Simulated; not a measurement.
# Geometry relaxation, with input and output: AlSiH5O2F2 (part 3 of 3)

The same run, continued: AlSiH5O2F2; RKS LDA/def2-SVP. It belongs to a series of runs on one base structure; here: end point A relaxed.

Geometry of the input (Å):
```
Al -2.1040  -0.3744  1.1883
O  -0.6425  -1.0821  1.9657
F  -2.8182  -1.2140  -0.0300
F  -2.8016  0.9815  1.8101
H  0.7288  -0.2990  0.3467
O  0.5525  0.3711  -0.3417
Si 1.6136  0.5025  -1.6222
H  -0.3197  -0.5786  2.7362
H  1.0227  1.5259  -2.5456
H  2.9698  0.9724  -1.1561
H  1.7987  -0.8054  -2.3513
```

Trajectory as extended XYZ, continued:
```
11
Properties=species:S:1:pos:R:3:forces:R:3 step=24 energy=-23954.22476
Al   -1.2630   -0.0322    0.4641    0.0481   0.0190  -0.0221
O    -0.4206   -1.0692    1.8322   -0.0686  -0.0159   0.0088
F    -2.2132   -0.9983   -0.4870   -0.0048   0.0317   0.0276
F    -1.9926    1.1461    1.3802   -0.0107  -0.0282  -0.0167
H     0.4685   -0.7673    1.4798    0.0267   0.0198   0.0647
O     0.3534    0.2832   -0.0885   -0.0385  -0.0502  -0.0826
Si    1.1966    0.4945   -1.5026    0.0378  -0.0063   0.0747
H    -0.5533   -0.7401    2.7469    0.0652   0.0110  -0.0688
H     0.4001    1.3071   -2.4921    0.0003   0.0031   0.0094
H     2.4888    1.2116   -1.2013   -0.0393  -0.0028  -0.0065
H     1.5354   -0.8354   -2.1317   -0.0163   0.0189   0.0116
11
Properties=species:S:1:pos:R:3:forces:R:3 step=25 energy=-23954.22611
Al   -1.2728   -0.0643    0.4557    0.0471   0.0656   0.0072
O    -0.4304   -1.0719    1.8505   -0.0622   0.0866   0.2091
F    -2.2744   -1.0324   -0.4426    0.0452   0.0790   0.0686
F    -1.9408    1.1493    1.3797   -0.0159  -0.0944  -0.0687
H     0.4627   -0.7961    1.4903    0.0046   0.0090   0.0297
O     0.3362    0.2199   -0.1285    0.0107  -0.0559  -0.1254
Si    1.2134    0.4924   -1.5122   -0.0882   0.0559   0.0937
H    -0.5596   -0.6628    2.7387    0.0626  -0.0910  -0.2482
H     0.4287    1.3378   -2.4855    0.0011  -0.0195   0.0025
H     2.4768    1.2429   -1.1571   -0.0466  -0.1105  -0.0189
H     1.5602   -0.8147   -2.1887    0.0416   0.0751   0.0504
11
Properties=species:S:1:pos:R:3:forces:R:3 step=26 energy=-23954.22917
Al   -1.2575   -0.0485    0.4517   -0.0503  -0.0656   0.0631
O    -0.4494   -1.0712    1.8628   -0.0300   0.0825   0.1743
F    -2.2671   -1.0207   -0.4307   -0.0222   0.0450   0.0478
F    -1.9271    1.1632    1.3749   -0.0006  -0.0528  -0.0317
H     0.4755   -0.8614    1.5612   -0.0263   0.0095  -0.0554
O     0.3311    0.2005   -0.1590    0.1564   0.0497  -0.1147
Si    1.2067    0.5030   -1.5313    0.0001   0.0057   0.0548
H    -0.5828   -0.6617    2.7478   -0.0039  -0.0600  -0.1404
H     0.4141    1.3329   -2.5125    0.0200  -0.0055   0.0183
H     2.4638    1.2568   -1.1600   -0.0652  -0.0593  -0.0346
H     1.5929   -0.7929   -2.2050    0.0221   0.0507   0.0183
11
Properties=species:S:1:pos:R:3:forces:R:3 step=27 energy=-23954.23180
Al   -1.2685   -0.0703    0.4538   -0.0472   0.0048   0.0133
O    -0.4506   -1.0713    1.8715    0.0367  -0.0010  -0.0562
F    -2.3068   -1.0373   -0.4036    0.0503   0.0742   0.0626
F    -1.9133    1.1540    1.3807    0.0018  -0.0648  -0.0543
H     0.4619   -0.8491    1.5360   -0.0003  -0.0116  -0.0112
O     0.3225    0.1785   -0.1698    0.0369  -0.0154  -0.1088
Si    1.2076    0.5020   -1.5333    0.0692   0.0023   0.0887
H    -0.5737   -0.6265    2.7365   -0.0239   0.0262   0.0347
H     0.4274    1.3548   -2.5044    0.0035  -0.0353   0.0165
H     2.4672    1.2427   -1.1470   -0.0738  -0.0219  -0.0012
H     1.6264   -0.7774   -2.2204   -0.0531   0.0424   0.0159
11
Properties=species:S:1:pos:R:3:forces:R:3 step=28 energy=-23954.23273
Al   -1.2857   -0.0714    0.4618   -0.0670  -0.0289  -0.1222
O    -0.4505   -1.0511    1.8710    0.1092   0.0123   0.0421
F    -2.3342   -1.0534   -0.3621    0.0192   0.0254   0.0314
F    -1.9316    1.2052    1.3033    0.0130   0.0274   0.0275
H     0.4419   -0.8560    1.4565   -0.0169  -0.0140   0.0217
O     0.3120    0.1091   -0.1831   -0.0744  -0.0303   0.1254
Si    1.2126    0.4936   -1.5130    0.0416   0.0166  -0.0976
H    -0.4856   -0.6232    2.7532   -0.0353  -0.0119  -0.0458
H     0.4275    1.3605   -2.4664    0.0081  -0.0094   0.0085
H     2.4473    1.2425   -1.0836    0.0032   0.0038   0.0089
H     1.6463   -0.7559   -2.2375   -0.0006   0.0090   0.0002
11
Properties=species:S:1:pos:R:3:forces:R:3 step=29 energy=-23954.23500
Al   -1.2874   -0.0825    0.4531    0.0160  -0.0312   0.0097
O    -0.4436   -1.0563    1.8715   -0.0186  -0.0047  -0.0026
F    -2.3562   -1.0590   -0.3472   -0.0152   0.0076  -0.0069
F    -1.9033    1.1927    1.3226    0.0018  -0.0017  -0.0011
H     0.4516   -0.8533    1.4742    0.0064   0.0022  -0.0066
O     0.3058    0.0925   -0.1955    0.0240   0.0230  -0.0383
Si    1.2151    0.4940   -1.5189   -0.0147  -0.0070   0.0209
H    -0.5157   -0.5920    2.7317   -0.0007   0.0092   0.0304
H     0.4327    1.3664   -2.4676    0.0003   0.0031  -0.0050
H     2.4436    1.2435   -1.0713   -0.0021  -0.0006   0.0019
H     1.6576   -0.7461   -2.2526    0.0028   0.0001  -0.0024
11
Properties=species:S:1:pos:R:3:forces:R:3 step=30 energy=-23954.23506
Al   -1.2901   -0.0833    0.4541    0.0331  -0.0298  -0.0028
O    -0.4423   -1.0564    1.8707   -0.0179  -0.0055  -0.0062
F    -2.3613   -1.0599   -0.3426   -0.0149   0.0066  -0.0064
F    -1.9037    1.1903    1.3275    0.0008   0.0011   0.0016
H     0.4528   -0.8549    1.4730    0.0023   0.0045  -0.0049
O     0.3005    0.0944   -0.2008    0.0168   0.0194  -0.0297
Si    1.2161    0.4948   -1.5200   -0.0265  -0.0099   0.0229
H    -0.5142   -0.5895    2.7297    0.0014   0.0093   0.0306
H     0.4385    1.3666   -2.4731    0.0014   0.0048  -0.0052
H     2.4430    1.2438   -1.0674   -0.0012  -0.0001   0.0023
H     1.6608   -0.7460   -2.2510    0.0046  -0.0003  -0.0022
11
Properties=species:S:1:pos:R:3:forces:R:3 step=31 energy=-23954.23473 accepted=F
Al   -1.2859   -0.0904    0.4519    0.0005  -0.0088   0.0121
O    -0.4466   -1.0600    1.8786   -0.0057   0.1197   0.1587
F    -2.3713   -1.0566   -0.3398    0.0065   0.0099   0.0063
F    -1.8874    1.1821    1.3374   -0.0005  -0.0068  -0.0054
H     0.4543   -0.8644    1.4925   -0.0181  -0.0046   0.0170
O     0.2982    0.0889   -0.2125    0.0177   0.0050  -0.0450
Si    1.2150    0.4966   -1.5289    0.0046  -0.0113   0.0523
H    -0.5301   -0.5763    2.7336    0.0227  -0.1040  -0.1963
H     0.4430    1.3709   -2.4846   -0.0088  -0.0048   0.0004
H     2.4372    1.2485   -1.0668   -0.0060  -0.0006  -0.0035
H     1.6735   -0.7394   -2.2613   -0.0129   0.0064   0.0034
11
Properties=species:S:1:pos:R:3:forces:R:3 step=32 energy=-23954.23532
Al   -1.2870   -0.0883    0.4531    0.0007   0.0009  -0.0043
O    -0.4444   -1.0574    1.8759    0.0046  -0.0009  -0.0188
F    -2.3664   -1.0559   -0.3444    0.0021   0.0031   0.0047
F    -1.8948    1.1858    1.3309   -0.0010  -0.0020   0.0006
H     0.4528   -0.8580    1.4826    0.0014  -0.0033   0.0040
O     0.3005    0.0918   -0.2058    0.0058  -0.0009  -0.0123
Si    1.2159    0.4957   -1.5235   -0.0133  -0.0076   0.0174
H    -0.5202   -0.5846    2.7319   -0.0039   0.0068   0.0101
H     0.4396    1.3667   -2.4787   -0.0007   0.0034   0.0006
H     2.4395    1.2474   -1.0659   -0.0006  -0.0026  -0.0044
H     1.6647   -0.7432   -2.2560    0.0048   0.0031   0.0023
```

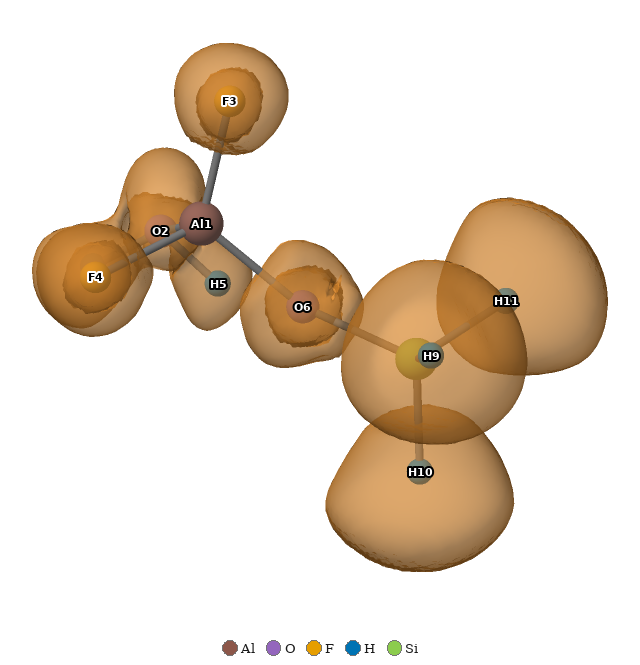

Fig. 1: Isosurface of the electron localisation function at 0.8 (orange), seen at an oblique angle. Core shells and regions of very low density are left out. Values along some short contacts: Si–O (1.65 Å): the ELF peaks at about 0.85 between the atoms, which marks a shared but strongly polarised pair. Al–F (1.65 Å): the ELF peaks at about 0.85 in the valence shell of F, 0.6 Å from its nucleus, and is about 0.30 at the midpoint.

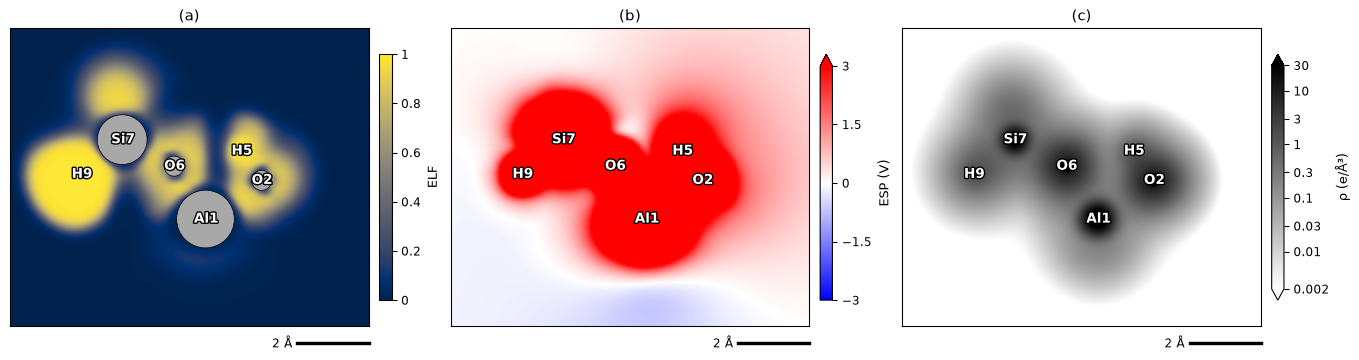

Fig. 2: (a) electron localisation function; (b) electrostatic potential; (c) total electron density on the plane of atoms O2, Al1 and O6. Grey discs, where drawn, cover atomic cores. Si–H (1.51 Å): ρ at the midpoint is about 0.76 e/Å³; the ELF climbs to about 1 towards the hydrogen.

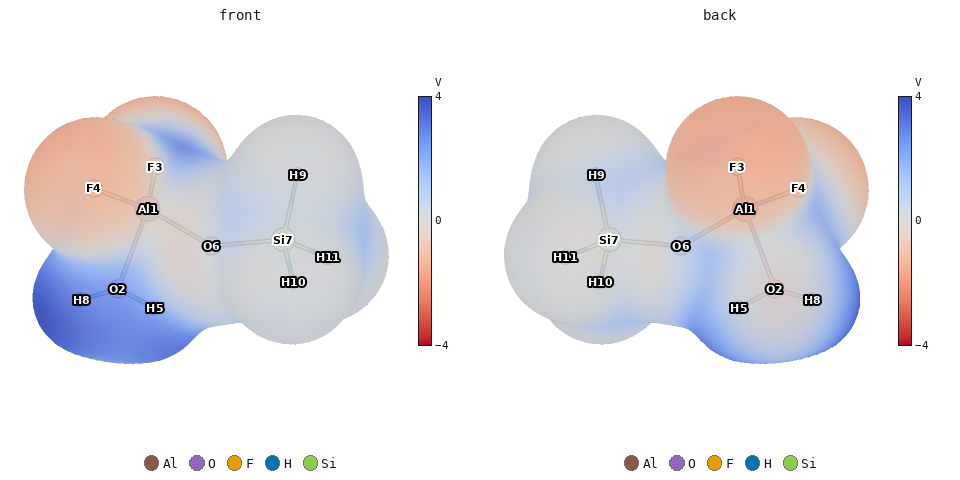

Fig. 3: The molecular electrostatic potential painted on the density surface at 0.002 e/bohr³, seen at a tilt and from behind; red is negative and blue positive.

Summary:

```json
{"quantity": "outcome", "value": "converged"}
{"quantity": "total energy", "value": "−23954.2354 eV"}
{"quantity": "mean-field energy", "value": "−23954.2354 eV"}
{"quantity": "largest force (length of the vector) at the end", "value": "0.023 eV/Å"}
{"quantity": "wall time", "value": "27 s (CPU time 50 s)"}
{"quantity": "peak memory", "value": "0.18 GiB"}
```

Hardware used: 2 threads of Intel Xeon 6975P-C (Granite Rapids). The host was shared with other jobs. The program was a development build.
